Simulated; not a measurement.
```
CELL_PARAMETERS angstrom
4.48064 0.00000 0.00000
0.00000 4.48064 0.00000
0.00000 0.00000 8.96127
ATOMIC_POSITIONS crystal
Pb 0.00000 0.50000 0.25000
Pb 0.50000 0.00000 0.25000
Pb 0.50000 0.50000 0.00000
Co 0.00000 0.00000 0.00000
Pb 0.00000 0.50000 0.75000
Pb 0.50000 0.00000 0.75000
Pb 0.50000 0.50000 0.50000
Co 0.00000 0.00000 0.50000
```

Space group Pm-3m (the run itself found P4/mmm); started from the Cu3Au (L1_2) prototype, which need not be the ambient phase; computed pressure about 6 GPa in this cell; spin-polarised.

Computed with DFT PBEsol, scalar-relativistic, plane waves, PAW.

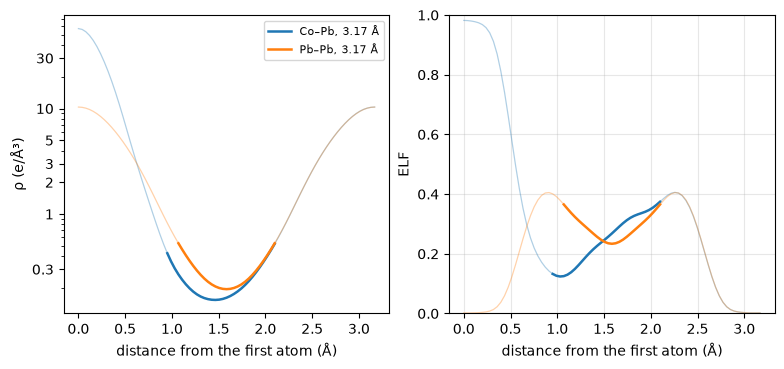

CoPb3. Valence electron density and electron localisation function along straight lines between neighbouring atoms. Thin, pale parts lie inside the atomic spheres.

In a PAW calculation such maps are meaningful between the atoms, not at the nuclei.

Q: Compare the contacts.

A: Co–Pb (3.17 Å): the density is about 0.16 e/Å³ at the midpoint; the ELF is about 0.25 at the midpoint (no localised pair shows between them).
Pb–Pb (3.17 Å): ρ is about 0.19 e/Å³ halfway; the ELF is about 0.25 at the midpoint; no localised pair shows between them.

Cost: the PBEsol single point behind this (8 atoms in its input) needed 69 s (wall time) on one thread of Intel Xeon 6975P-C (Granite Rapids), with a peak memory of 1.1 GiB. Launch command: `dft run input.yaml --threads 1 --pin off --max-ram 2560MiB --backend cpu --events-out ev --progress --plain --runs-dir out`. The host was shared, so the time is rough. The program was a development build.
